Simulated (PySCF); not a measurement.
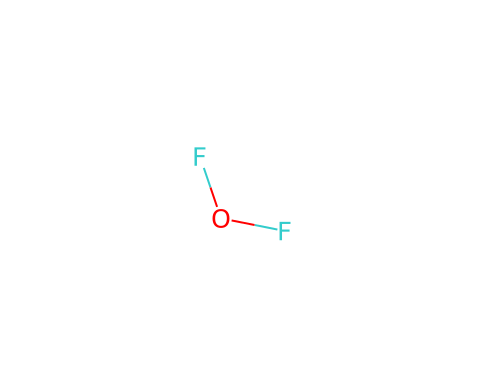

The drawing above gives the connectivity. Computed geometry: PBE0-D3(BJ)/def2-SVP optimisation. No frequency run is at hand to confirm it as a minimum.

What does the molecule look like in three dimensions?

Formula OF₂. SMILES: `FOF`. The point group is C2v. Coordination: 1 O bent.

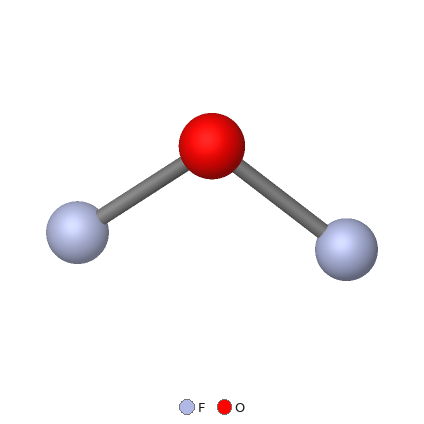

Timing: the PBE0-D3(BJ)/def2-SVP geometry optimisation behind this (3 atoms in its input) needed 3 s of wall time on one thread of Arm Neoverse N1, with a peak memory of 0.24 GiB. The host was shared with other jobs, which can slow a run.
